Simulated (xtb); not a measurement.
## Run report: CH6BClSi, frequency calculation (part 1 of 2)

The run: frequency calculation of CH6BClSi, SMILES CB([SiH3])Cl. Method and program: GFN2-xTB (xtb 6.7.1 later snapshot).

The geometry was optimised with GFN2-xTB.

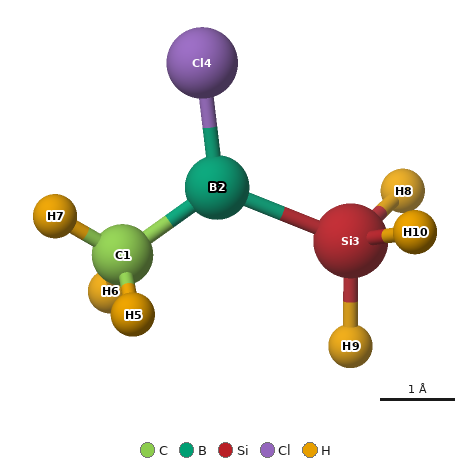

Figure 1. The structure (ball-and-stick view, seen on its broad side; atoms are numbered from 1 in the order of the input). Bond lengths as drawn: B–C 1.58 Å, B–Cl 1.72 Å, B–Si 1.98 Å, C–H 1.09 Å and H–Si 1.47 Å.

## Input (input.xyz)
```
10
start
C     -0.58611500     1.30257800    -0.64934400
B     -0.31366900    -0.25069600    -0.55268000
Si     0.74087500    -1.06404900     0.91433600
Cl    -0.96489500    -1.26026700    -1.77660100
H      0.34426300     1.86834400    -0.59250500
H     -1.17613200     1.63364200     0.20687700
H     -1.11280100     1.61522900    -1.54917200
H      0.05499100    -2.18675900     1.56689500
H      1.06741600    -0.11324400     1.98610800
H      2.02936700    -1.59597900     0.44888700
```

Hardware: 1 thread of Arm Neoverse V2, 24 GiB of memory available, shared host.

Command:
```bash
xtb input.xyz --hess --raman --ptb -P 1 > xtb.out 2> xtb.err
```

## Log
```
* xtb version 6.7.1
   ID    Z sym.   atoms
    1    6 C      1
    2    5 B      2
    3   14 Si     3
    4   17 Cl     4
    5    1 H      5-10

           -------------------------------------------------
          |                Calculation Setup                |
           -------------------------------------------------

          program call               : xtb input.xyz --hess --raman --ptb -P 1
          coordinate file            : input.xyz
          omp threads                :                     1

           -------------------------------------------------
          |                 G F N 2 - x T B                 |
           -------------------------------------------------

      * Hamiltonian:
        H0-scaling (s, p, d)           1.850000    2.230000    2.230000
        zeta-weighting                 0.500000
      * Dispersion:
        s8                             2.700000
        a1                             0.520000
        a2                             5.000000
        s9                             5.000000
      * Repulsion:
        kExp                           1.500000    1.000000
        rExp                           1.000000
      * Coulomb:
        alpha                          2.000000
        third order                    shell-resolved
        anisotropic                    true
        a3                             3.000000
        a5                             4.000000
        cn-shift                       1.200000
        cn-exp                         4.000000
        max-rad                        5.000000

          ...................................................
          :                      SETUP                      :
          :.................................................:
          :  # basis functions                  34          :
          :  # atomic orbitals                  32          :
          :  # shells                           16          :
          :  # electrons                        24          :
          :  max. iterations                   250          :
          :  Hamiltonian                  GFN2-xTB          :
          :  restarted?                      false          :
          :  GBSA solvation                  false          :
          :  PC potential                    false          :
          :  electronic temp.          300.0000000     K    :
          :  accuracy                    1.0000000          :
          :  -> integral cutoff          0.2500000E+02      :
          :  -> integral neglect         0.1000000E-07      :
          :  -> SCF convergence          0.1000000E-05 Eh   :
          :  -> wf. convergence          0.1000000E-03 e    :
          :  Broyden damping             0.4000000          :
          :  net charge                          0          :
          :  unpaired electrons                  0          :
          ...................................................

 iter      E             dE          RMSdq      gap      omega  full diag
   1    -12.5627978 -0.125628E+02  0.689E+00    3.87       0.0  T
   2    -12.7210108 -0.158213E+00  0.612E+00    2.04       1.0  T
   3    -12.8146114 -0.936006E-01  0.302E+00    2.94       1.0  T
   4    -12.8011853  0.134261E-01  0.227E+00    2.55       1.0  T
   5    -12.8248309 -0.236456E-01  0.832E-01    2.83       1.0  T
   6    -12.8260370 -0.120602E-02  0.214E-01    2.91       1.0  T
   7    -12.8259636  0.733519E-04  0.133E-01    2.90       1.0  T
   8    -12.8260792 -0.115560E-03  0.321E-02    2.92       1.0  T
   9    -12.8260806 -0.140328E-05  0.125E-02    2.92       2.5  T
  10    -12.8260807 -0.134867E-06  0.683E-03    2.92       4.6  T
  11    -12.8260808 -0.696673E-07  0.380E-03    2.92       8.3  T
  12    -12.8260808 -0.606955E-07  0.105E-03    2.92      30.1  T
  13    -12.8260808  0.134795E-07  0.145E-03    2.92      21.8  T
  14    -12.8260808 -0.167939E-07  0.329E-04    2.92      96.1  T
  15    -12.8260808 -0.545251E-09  0.191E-04    2.92     165.4  T

   *** convergence criteria satisfied after 15 iterations ***

         #    Occupation            Energy/Eh            Energy/eV
      -------------------------------------------------------------
         1        2.0000           -1.0462451             -28.4698
       ...           ...                  ...                  ...
         6        2.0000           -0.4807693             -13.0824
         7        2.0000           -0.4620616             -12.5733
         8        2.0000           -0.4425929             -12.0436
         9        2.0000           -0.4289687             -11.6728
        10        2.0000           -0.4239362             -11.5359
        11        2.0000           -0.4222627             -11.4904
        12        2.0000           -0.3761165             -10.2347 (HOMO)
        13                         -0.2688341              -7.3153 (LUMO)
        14                         -0.1793803              -4.8812
        15                         -0.1628517              -4.4314
        16                         -0.1537866              -4.1847
        17                         -0.0919780              -2.5028
       ...                                ...                  ...
        32                          0.7060498              19.2126
      -------------------------------------------------------------
                  HL-Gap            0.1072824 Eh            2.9193 eV
             Fermi-level           -0.3224753 Eh           -8.7750 eV

 SCC (total)                   0 d,  0 h,  0 min,  0.005 sec
 SCC setup                      ...        0 min,  0.000 sec (  1.219%)
 Dispersion                     ...        0 min,  0.000 sec (  0.594%)
 classical contributions        ...        0 min,  0.000 sec (  0.130%)
 integral evaluation            ...        0 min,  0.001 sec ( 12.137%)
 iterations                     ...        0 min,  0.003 sec ( 62.825%)
 molecular gradient             ...        0 min,  0.001 sec ( 21.658%)
 printout                       ...        0 min,  0.000 sec (  1.232%)

         :::::::::::::::::::::::::::::::::::::::::::::::::::::
         ::                     SUMMARY                     ::
         :::::::::::::::::::::::::::::::::::::::::::::::::::::
         :: total energy             -12.722403022368 Eh    ::
         :: gradient norm              0.000060282744 Eh/a0 ::
         :: HOMO-LUMO gap              2.919303759916 eV    ::
         ::.................................................::
         :: SCC energy               -12.826072630344 Eh    ::
         :: -> isotropic ES            0.032751780686 Eh    ::
         :: -> anisotropic ES          0.004010531335 Eh    ::
         :: -> anisotropic XC          0.003539665712 Eh    ::
         :: -> dispersion             -0.005727473873 Eh    ::
         :: repulsion energy           0.103669607976 Eh    ::
         :: add. restraining           0.000000000000 Eh    ::
         :: total charge              -0.000000000000 e     ::
         :::::::::::::::::::::::::::::::::::::::::::::::::::::

           -------------------------------------------------
          |                Numerical Hessian                |
           -------------------------------------------------
step length          :   0.00500
SCC accuracy         :   0.30000
Hessian scale factor :   1.00000
frozen atoms in %    :   0.00000    0
RMS gradient         :   0.00006
estimated CPU  time      0.00 min
Hessian matrix computed using GFN2-xTB.

           -------------------------------------------------
          |                      P T B                      |
           -------------------------------------------------

                              @@@ @

Calculating vibrational intensities using PTB ...
estimated CPU  time      0.02 min
... done.

writing file <hessian>, containing the non-mass-weighted Hessian matrix in atomic units (Eₕ/Bohr²).

 projected vibrational frequencies (cm⁻¹)
eigval :       -0.00    -0.00    -0.00    -0.00     0.00     0.00
eigval :       -9.22    47.93   156.21   246.22   259.44   460.22
eigval :      502.00   509.36   748.37   798.75   803.29   815.50
eigval :      818.10   975.28  1055.48  1388.74  1475.66  1482.99
eigval :     2213.84  2219.56  2226.48  2986.78  3008.56  3027.54
           -------------------------------------------------
          |                Property Printout                |
           -------------------------------------------------

    * Orbital Energies and Occupations

         #    Occupation            Energy/Eh            Energy/eV
      -------------------------------------------------------------
         1        2.0000           -1.0462455             -28.4698
         2        2.0000           -0.7129156             -19.3994
         3        2.0000           -0.5931094             -16.1393
         4        2.0000           -0.5045461             -13.7294
         5        2.0000           -0.4833135             -13.1516
         6        2.0000           -0.4807683             -13.0824
         7        2.0000           -0.4620612             -12.5733
         8        2.0000           -0.4425931             -12.0436
         9        2.0000           -0.4289685             -11.6728
        10        2.0000           -0.4239352             -11.5359
        11        2.0000           -0.4222615             -11.4903
        12        2.0000           -0.3761159             -10.2346 (HOMO)
        13                         -0.2688334              -7.3153 (LUMO)
        14                         -0.1793789              -4.8811
        15                         -0.1628504              -4.4314
        16                         -0.1537857              -4.1847
        17                         -0.0919767              -2.5028
        18                         -0.0669425              -1.8216
        19                         -0.0284879              -0.7752
        20                          0.0198596               0.5404
        21                          0.0242906               0.6610
        22                          0.0243109               0.6615
        23                          0.0397513               1.0817
       ...                                ...                  ...
        32                          0.7060509              19.2126
      -------------------------------------------------------------
                  HL-Gap            0.1072825 Eh            2.9193 eV
             Fermi-level           -0.3224746 Eh           -8.7750 eV

     #   Z          covCN         q      C6AA      α(0)
     1   6          3.682    -0.199    24.651     7.110
     2   5          2.655     0.250    17.885     7.123
     3  14          3.706     0.380   100.143    19.164
     4  17          0.856    -0.242   106.780    15.808
     5   1          0.924     0.049     2.333     2.388
     6   1          0.924     0.053     2.284     2.363
     7   1          0.925     0.044     2.390     2.418
     8   1          0.917    -0.109     5.900     3.799
     9   1          0.917    -0.117     6.217     3.900
    10   1          0.917    -0.109     5.875     3.791

 Mol. C6AA /au·bohr⁶  :       1701.360447
 Mol. C8AA /au·bohr⁸  :      59883.108446
 Mol. α(0) /au        :         67.864407

Wiberg/Mayer (AO) data.
largest (>0.10) Wiberg bond orders for each atom

 ---------------------------------------------------------------------------
     #   Z sym  total        # sym  WBO       # sym  WBO       # sym  WBO
```

The xtb run behind this (10 atoms in its input) took 1.6 s on one thread of Arm Neoverse V2. The machine was shared with other jobs.
